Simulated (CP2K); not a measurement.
# Near-edge X-ray absorption of isobutene by TDDFT

Where do the core excitations of isobutene lie (C K edge), and which settings decide that?

Method: linear-response TDDFT with core-valence separation, all-electron GAPW, in CP2K 2026.2.

## 1. The structure

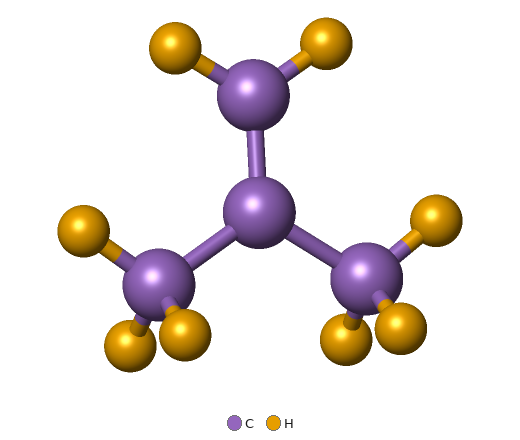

Start, viewed from a free direction; carbon purple, hydrogen orange.

Bond lengths: C1–C2 1.501 Å, C2–C3 1.501 Å, C2–C4 1.342 Å, C1–H5 1.095 Å, C1–H6 1.095 Å, C1–H7 1.095 Å, C3–H8 1.095 Å, C3–H9 1.095 Å, C3–H10 1.095 Å, C4–H11 1.086 Å, C4–H12 1.086 Å. Angles: C1–C2–C3 115.9°, C1–C2–C4 122.0°, C3–C2–C4 122.0°, C2–C1–H5 110.3°, C2–C1–H6 110.3°, C2–C1–H7 112.1°, H5–C1–H6 108.6°, H5–C1–H7 107.8°, H6–C1–H7 107.8°, C2–C3–H8 110.3°, C2–C3–H9 112.1°, C2–C3–H10 110.3°, H8–C3–H9 107.8°, H8–C3–H10 108.6°.

## 2. Geometry

The start structure is a rough guess, built from the bonding pattern.

run.inp

```
&GLOBAL
  PROJECT mol
  RUN_TYPE GEO_OPT
  PRINT_LEVEL LOW
  PREFERRED_DIAG_LIBRARY SCALAPACK
&END GLOBAL
&MOTION
  &GEO_OPT
    OPTIMIZER BFGS
    MAX_ITER 60
    MAX_FORCE 6.0E-4
    MAX_DR 6.0E-3
    RMS_DR 3.0E-3
  &END GEO_OPT
&END MOTION
&FORCE_EVAL
  &DFT
    BASIS_SET_FILE_NAME BASIS_MOLOPT_UZH
    POTENTIAL_FILE_NAME POTENTIAL_UZH
    CHARGE 0
    &MGRID
      CUTOFF 320
      REL_CUTOFF 40
    &END MGRID
    &SCF
      EPS_SCF 1.0E-6
      MAX_SCF 60
    &END SCF
    &XC
      &XC_FUNCTIONAL PBE
      &END XC_FUNCTIONAL
    &END XC
  &END DFT
  &SUBSYS
    &CELL
      ABC 12 12 12
      PERIODIC XYZ
    &END CELL
    &TOPOLOGY
      &CENTER_COORDINATES
      &END CENTER_COORDINATES
    &END TOPOLOGY
    &COORD
      C    -1.158400   -0.787600    0.078000
      C    -0.031200    0.202700    0.022000
      C     1.337000   -0.372800   -0.204000
      C    -0.234300    1.521700    0.165100
      H    -0.997800   -1.499900    0.893700
      H    -1.222200   -1.343900   -0.862700
      H    -2.125400   -0.301400    0.244800
      H     1.593700   -1.069200    0.600900
      H     2.109800    0.402600   -0.233800
      H     1.369300   -0.913100   -1.155600
      H     0.586700    2.231200    0.123300
      H    -1.227300    1.929700    0.328300
    &END COORD
    &KIND C
      BASIS_SET TZV2P-MOLOPT-PBE-GTH-q4
      POTENTIAL GTH-PBE-q4
    &END KIND
    &KIND H
      BASIS_SET TZV2P-MOLOPT-PBE-GTH-q1
      POTENTIAL GTH-PBE-q1
    &END KIND
  &END SUBSYS
&END FORCE_EVAL
```

Started as:

```
OMP_NUM_THREADS=2 cp2k.psmp -i run.inp -o run.out
```

Numbers of over 12 decimals in the logs are rounded to 6 here.

The log of the run:

```text
 [... set-up and first SCF ...]
    14 DIIS/Diag.  0.32E-06    0.9     0.00000036       -27.4995957970 -1.07E-12
  *** SCF run converged in    14 steps ***
  Electronic density on regular grids:        -24.0000000000       -0.0000000000
  Core density on regular grids:               23.9999999981       -0.0000000019
  Total charge density on r-space grids:       -0.0000000019
  Total charge density g-space grids:          -0.0000000019
  Overlap energy of the core charge distribution:               3.18429e-06
[...]
Total charge density on r-space grids:       -0.0000000019
  Total charge density g-space grids:          -0.0000000019
  Overlap energy of the core charge distribution:               2.8812e-06
  Self energy of the core charge distribution:                -64.577292
  Core Hamiltonian energy:                                     20.670464
  Hartree energy:                                              26.229106
  Exchange-correlation energy:                                 -9.822298
  Total energy:                                               -27.500016
 ENERGY| Total FORCE_EVAL ( QS ) energy [hartree]            -27.500016
```

Elapsed: 46 s, on 2 threads of Arm Neoverse V1, shared host; peak memory 0.99 GiB; 84 s of CPU time.

The optimisation converged. Bond lengths (Å): C1–C2 1.505, C2–C3 1.505, C2–C4 1.341, C–H 1.091 to 1.102.

## 3. C K edge, PBEh(45%), aug-cc-pVDZ

One atom of each bonding pattern is excited: C1 (bonded to C and 3 H), counted 2 times, C2 (bonded to 3 C) and C4 (bonded to C and 2 H).

run.inp

```
&GLOBAL
  PROJECT mol
  RUN_TYPE ENERGY
  PRINT_LEVEL LOW
  PREFERRED_DIAG_LIBRARY SCALAPACK
&END GLOBAL
&FORCE_EVAL
  &DFT
    BASIS_SET_FILE_NAME EMSL_BASIS_SETS
    POTENTIAL_FILE_NAME POTENTIAL
    AUTO_BASIS RI_XAS MEDIUM
    CHARGE 0
    &MGRID
      CUTOFF 300
      REL_CUTOFF 50
      NGRIDS 5
    &END MGRID
    &QS
      METHOD GAPW
    &END QS
    &POISSON
      PERIODIC NONE
      PSOLVER WAVELET
    &END POISSON
    &SCF
      SCF_GUESS ATOMIC
      EPS_SCF 1.0E-07
      MAX_SCF 60
    &END SCF
    &XC
      &XC_FUNCTIONAL
        &HYB_GGA_XC_PBEH
          _BETA 0.45
        &END HYB_GGA_XC_PBEH
      &END XC_FUNCTIONAL
      &HF
        FRACTION 0.45
        &MEMORY
          MAX_MEMORY 3600
        &END MEMORY
      &END HF
    &END XC
    &XAS_TDP
      &DONOR_STATES
        DEFINE_EXCITED BY_INDEX
        ATOM_LIST 1 2 4
        STATE_TYPES 1s 1s 1s
        N_SEARCH 4
        LOCALIZE
      &END DONOR_STATES
      TAMM_DANCOFF T
      N_EXCITED 30
      GRID C 150 200
      &KERNEL
        RI_REGION 3
        &XC_FUNCTIONAL
          &HYB_GGA_XC_PBEH
            _BETA 0.45
          &END HYB_GGA_XC_PBEH
        &END XC_FUNCTIONAL
        &EXACT_EXCHANGE
          FRACTION 0.45
        &END EXACT_EXCHANGE
      &END KERNEL
    &END XAS_TDP
    &LOCALIZE
    &END LOCALIZE
  &END DFT
  &SUBSYS
    &CELL
      ABC 13 13 13
      PERIODIC NONE
    &END CELL
    &TOPOLOGY
      &CENTER_COORDINATES
      &END CENTER_COORDINATES
    &END TOPOLOGY
    &COORD
      C    -1.160670   -0.782039    0.079088
      C    -0.032930    0.213029    0.022028
      C     1.337628   -0.367787   -0.202996
      C    -0.235281    1.530692    0.166315
      H    -0.998475   -1.515440    0.885479
      H    -1.221104   -1.360319   -0.857194
      H    -2.128702   -0.293165    0.245763
      H     1.597437   -1.084692    0.592477
      H     2.110243    0.410759   -0.233097
      H     1.374623   -0.929336   -1.150584
      H     0.591491    2.240911    0.123277
      H    -1.234260    1.937387    0.329443
    &END COORD
    &KIND C
      BASIS_SET aug-cc-pVDZ
      POTENTIAL ALL
    &END KIND
    &KIND H
      BASIS_SET aug-cc-pVDZ
      POTENTIAL ALL
    &END KIND
  &END SUBSYS
&END FORCE_EVAL
```

The log of the run:

```text
[banner, memory and clock lines left out]
 [... set-up lines ...]
 [... banner ...]
 TOTAL NUMBERS AND MAXIMUM NUMBERS
  Total number of            - Atomic kinds:                                   2
                             - Atoms:                                         12
                             - Shell sets:                                    72
                             - Shells:                                        76
                             - Primitive Cartesian functions:                124
                             - Cartesian basis functions:                    172
                             - Spherical basis functions:                    164
  Maximum angular momentum of the orbital basis functions:                     2
 SCF PARAMETERS         Density guess:                                    ATOMIC
                        max_scf:                                              60
                        max_scf_history:                                       0
                        max_diis:                                              4
                        eps_scf:                                        1.00E-07
                        eps_scf_history:                                0.00E+00
                        eps_diis:                                       1.00E-01
                        eps_eigval:                                     1.00E-05
                        level_shift [a.u.]:                             0.000000
                        Mixing method:                           DIRECT_P_MIXING
                        No outer SCF
 Extrapolation method: initial_guess
 Number of electrons:                                                         32
 Number of occupied orbitals:                                                 16
 Number of molecular orbitals:                                                16
 Number of orbital functions:                                                164
 Number of independent orbital functions:                                    164
 SCF WAVEFUNCTION OPTIMIZATION
  Step     Update method      Time    Convergence         Total energy    Change
     1 P_Mix/Diag. 0.40E+00    9.7     1.19438599      -158.0125469418 -1.58E+02
     2 P_Mix/Diag. 0.40E+00    2.5     0.63438294      -157.4666028449  5.46E-01
     3 P_Mix/Diag. 0.40E+00    2.5     0.30414276      -157.2419826856  2.25E-01
     4 P_Mix/Diag. 0.40E+00    2.5     0.16716917      -157.1478750333  9.41E-02
     5 P_Mix/Diag. 0.40E+00    2.5     0.10169527      -157.1065403561  4.13E-02
     6 P_Mix/Diag. 0.40E+00    2.5     0.06181398      -157.0873328921  1.92E-02
     7 DIIS/Diag.  0.27E-02    2.5     0.07094672      -157.0778808544  9.45E-03
     8 DIIS/Diag.  0.20E-03    2.5     0.00065329      -157.0667907416  1.11E-02
     9 DIIS/Diag.  0.73E-04    2.5     0.00012052      -157.0667908617 -1.20E-07
    10 DIIS/Diag.  0.55E-04    2.5     0.00010416      -157.0667908635 -1.70E-09
    11 DIIS/Diag.  0.69E-05    2.5     0.00002517      -157.0667908684 -4.94E-09
    12 DIIS/Diag.  0.42E-05    2.5     0.00000280      -157.0667908684 -4.40E-11
    13 DIIS/Diag.  0.24E-05    2.5     0.00000259      -157.0667908684 -8.84E-12
    14 DIIS/Diag.  0.61E-06    2.5     0.00000062      -157.0667908685 -2.53E-12
    15 DIIS/Diag.  0.11E-06    2.5     0.00000005      -157.0667908684  1.71E-13
  *** SCF run converged in    15 steps ***
  Electronic density on regular grids:        -24.4897686132        7.5102313868
  Core density on regular grids:               32.0000000000       -0.0000000000
  Hard and soft densities (Lebedev):         -186.5843619308     -179.0741302981
  Total Rho_soft + Rho1_hard - Rho1_soft      -32.0000002460
  Total charge density (r-space):              -0.0000002460
  Total Rho_soft + Rho0_soft (g-space):        -0.0000003013
  Overlap energy of the core charge distribution:               9.92382e-06
  Self energy of the core charge distribution:               -127.734778
  Core Hamiltonian energy:                                    -25.424164
  Hartree energy:                                              52.081418
  Exchange-correlation energy:                                 -5.980267
  Hartree-Fock Exchange energy:                               -10.590553
  GAPW| Exc from hard and soft atomic rho1:                    -7.910992
  GAPW| local Eh = 1 center integrals:                        -31.507464
  Total energy:                                              -157.066791
  !===========================================================================!
  !                              XAS TDP                                      !
  !    Starting TDDFPT driven X-rays absorption spectroscopy calculations     !
  !===========================================================================!
  # Create and initialize the XAS_TDP environment
 LOCALIZE| The spread relative to a set of orbitals is computed
 LOCALIZE| Orbitals to be localized: Those with index between          1 and        4
 LOCALIZE| Spread defined by the Berry phase operator
 LOCALIZE| Optimal unitary transformation generated by Jacobi algorithm
  XAS_TDP| Reference calculation: Restricted Closed-Shell Kohn-Sham
  XAS_TDP| Tamm-Dancoff Approximation (TDA): On
  XAS_TDP| Transition Dipole Representation: VELOCITY
  XAS_TDP| EPS_PGF_XAS: 1.0E-05 (= EPS_PGF_ORB)
  XAS_TDP| EPS_FILTER: 1.0E-10
  XAS_TDP| Radial Grid(s) Info: Kind,  na,  nr
                                   C, 150, 200
  XAS_TDP| RI Region's Radius:  3.00 Ang
  XAS_TDP| XC Kernel Functional(s) used for the kernel:
 [... set-up lines ...]
  XAS_TDP| Exact Exchange Kernel: Yes
  EXACT_EXCHANGE| Scale: 0.450
  EXACT_EXCHANGE| Potential : Coulomb
  EXACT_EXCHANGE| EPS_SCREENING: 1.0E-08
  XAS_TDP| Overlap matrix occupation:  1.00
  # Localizing core orbitals for better identification
    Spread Functional     sum_in -w_i ln(|z_in|^2)    sum_in w_i(1-|z_in|^2)
                          sum_in w_i(1-|z_in|^2)/n
    Initial Spread (Berry) :                 5.5738962038        5.1805057349
                                             1.2951264337
    Localization by iterative Jacobi rotation
    Localization  for spin   1 converged in      2 iterations
    Spread Functional     sum_in -w_i ln(|z_in|^2)    sum_in w_i(1-|z_in|^2)
                          sum_in w_i(1-|z_in|^2)/n
    Total Spread (Berry) :                   0.3937405771        0.3933183231
                                             0.0983295808
  # Diagonalize localized MOs wrt the KS matrix in the subspace of each excited
    atom for better donor state identification.
  # Assign the relevant subset of the    4  lowest energy MOs to excited atoms
                    Associated    Associated        Distance to   MO spread (Ang^2)
  Spin  MO index    atom index     atom kind    MO center (Ang)   -w_i ln(|z_ij|^2)
     1         1             2             C          2.319E-06           2.756E-02
     1         3             1             C          1.280E-05           2.757E-02
     1         4             4             C          1.356E-06           2.757E-02
  # Integrating the xc kernel on the atomic grids ...
      Excited atom, natoms in RI_REGION:
                 1                   10
                 2                   12
                 4                    8
  # Computing the RI 3-center Coulomb integrals ...
  # Computing the RI 3-center Exchange integrals for batch    1(/   2) of 2 atoms of kind: C
  # Start of calculations for donor state of type 1s for atom   2 of kind C
    The following localized MO(s) have been associated with the donor state(s)
    based on the overlap with the components of a minimal STO basis:
                                             Spin   MO index     overlap(sum)
                                                1          1          0.98509
    The next best overlap for spin 1 is 0.00000 for MO with index    1
    Mulliken population analysis retricted to the associated MO(s) yields:
                                                  Spin  MO index     charge
                                                     1         1      0.984
    Calculations done:
    First singlet XAS excitation energy (eV):                281.496492
  # Start of calculations for donor state of type 1s for atom   4 of kind C
    The following localized MO(s) have been associated with the donor state(s)
    based on the overlap with the components of a minimal STO basis:
                                             Spin   MO index     overlap(sum)
                                                1          4          0.98466
    The next best overlap for spin 1 is 0.00000 for MO with index    1
    Mulliken population analysis retricted to the associated MO(s) yields:
                                                  Spin  MO index     charge
                                                     1         4      0.984
    Calculations done:
    First singlet XAS excitation energy (eV):                281.139329
  # Computing the RI 3-center Exchange integrals for batch    2(/   2) of 1 atoms of kind: C
  # Start of calculations for donor state of type 1s for atom   1 of kind C
    The following localized MO(s) have been associated with the donor state(s)
    based on the overlap with the components of a minimal STO basis:
                                             Spin   MO index     overlap(sum)
                                                1          3          0.98830
    The next best overlap for spin 1 is 0.00000 for MO with index    1
    Mulliken population analysis retricted to the associated MO(s) yields:
                                                  Spin  MO index     charge
                                                     1         3      0.988
    Calculations done:
    First singlet XAS excitation energy (eV):                283.647392
  !===========================================================================!
  !     End of TDDFPT driven X-rays absorption spectroscopy calculations      !
  !===========================================================================!
 ENERGY| Total FORCE_EVAL ( QS ) energy [hartree]           -157.066791
```

Run time: 57 s. Hardware: 2 threads; peak memory 1.6 GiB; 1.7 min of CPU time.

164 basis functions. The leading line of an atom is its first one with 35 % of the strongest within 2.5 eV of its lowest line over the strength cut. The first lines with a strength over 0.0015, states within 0.01 eV together:

```
                             atom  energy (eV)  states  strength, one atom
C1 (bonded to C and 3 H), 2 alike       283.65       1              0.0037
                                        283.67       1              0.0054
                                        284.48       1              0.0195
                                        284.83       1              0.0161
                                        285.37       1              0.0035
                                        285.42       1              0.0041
                                        285.89       1              0.0038
               C2 (bonded to 3 C)       281.50       1              0.0580
                                        285.80       1              0.0068
                                        286.00       1              0.0021
                                        287.06       1              0.0017
                                        287.50       1              0.0151
                                        287.81       1              0.0017
                                        288.18       1              0.0081
         C4 (bonded to C and 2 H)       281.14       1              0.0465
                                        283.64       1              0.0046
                                        284.27       1              0.0171
                                        284.51       1              0.0027
                                        284.95       1              0.0057
                                        285.04       1              0.0035
                                        285.66       1              0.0046
```

On this uncorrected scale the thresholds (GW2X ionisation energy less its shift, from the run below) lie at C1 285.7, C2 286.2 and C4 285.4 eV; lines above them are discretised continuum.

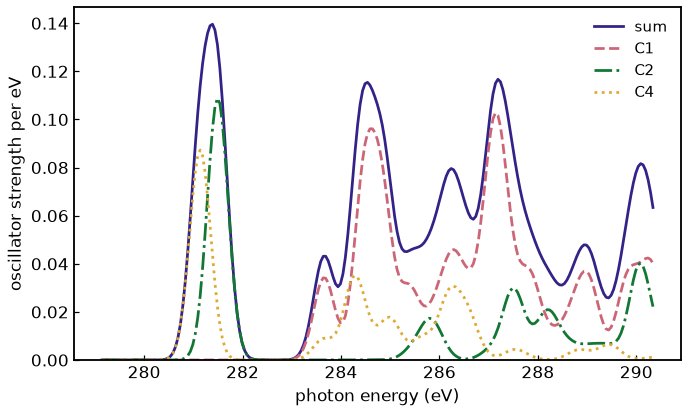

The C K spectrum of all atoms, Gaussian full width 0.5 eV.

(Part 1 of 2 ends here.)

[Banner, clock and machine lines of the logs are left out without a mark of their own.]

[Logs are printed without paths, hosts, clocks, repeated set-up lines and the standing remarks that a program may print on its own settings, such as how far it seeks lower states.]

[Hosts, paths, dates, database ids (printed as entryN), source tags and the programs' standing remarks are cut or masked in the printed files.]
